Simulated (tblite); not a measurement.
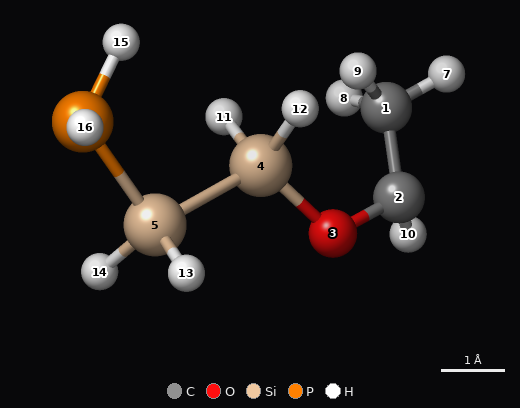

C₂H₁₀OPSi₂ (multiplicity 2), before the relaxation. A ball-and-stick model, seen from a free direction.

Method: tblite, GFN2-xTB geometry optimisation, gas phase.

```xyz
16

C    -2.5841    0.4597    0.5688
C    -2.4420   -0.8518   -0.1328
O    -1.1244   -1.3056   -0.2227
Si    0.0500   -0.1686    0.2245
Si    2.1260   -0.9329    0.1230
P     3.4288    0.8308    0.4457
H    -3.5625    0.9821    0.3284
H    -2.5260    0.3639    1.6851
H    -1.8047    1.2086    0.2968
H    -3.0348   -1.6476    0.4100
H    -0.1483    0.2942    1.6261
H    -0.0305    0.9833   -0.6883
H     2.4004   -1.3917   -1.2314
H     2.4564   -1.9185    1.1413
H     2.5935    2.0160    0.6834
H     4.1944    1.0871   -0.7343
```

Where does the relaxation end?

The largest move after the best rigid fit is that of H15, 1.38 Å. Largest moves by element: H 1.38 Å, P 0.82 Å, O 0.65 Å, Si 0.58 Å, C 0.46 Å. Near-neighbour distances that change, for instance: C1–Si4 2.730 → 3.290 Å, Si4–Si5 2.215 → 2.308 Å, P6–H15 1.469 → 1.381 Å, O3–Si4 1.695 → 1.626 Å. Among the angles between lasting bonds that change: C2–O3–Si4 114.8° → 135.4°, H15–P6–H16 107.1° → 92.0°, Si5–P6–H16 109.7° → 95.6°. After 127 geometry steps the energy has fallen by 150.3 kJ/mol.

Final geometry:

```xyz
16

C    -3.0197    0.3115    0.6111
C    -2.2154   -0.8231    0.1165
O    -0.8795   -0.7787    0.0671
Si    0.2484    0.3807    0.2345
Si    2.1618   -0.9004    0.0845
P     4.0141    0.3588    0.1265
H    -4.0578    0.1969    0.3104
H    -2.9912    0.3853    1.7058
H    -2.6257    1.2484    0.2168
H    -2.6313   -1.8079   -0.0091
H     0.0584    1.1218    1.4975
H     0.0725    1.4208   -0.8006
H     2.3110   -1.6961   -1.1446
H     2.3658   -1.8483    1.1927
H     3.5916    1.1849    1.1501
H     3.5894    1.2544   -0.8356
```

The end point in the same view:

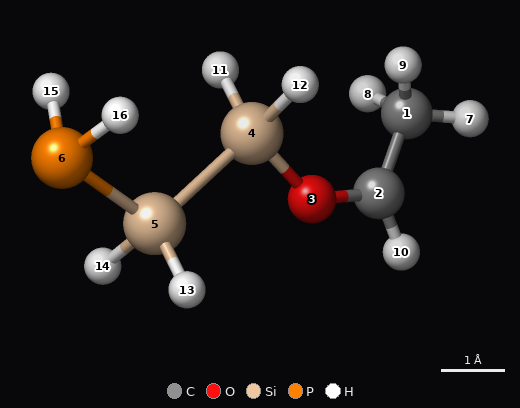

Run time: the GFN2-xTB geometry optimisation behind this (16 atoms in its input) took 0.81 s of wall time on one thread of Arm Neoverse V2, with a peak memory of 0.18 GiB. The host was shared with other jobs, which can slow a run.
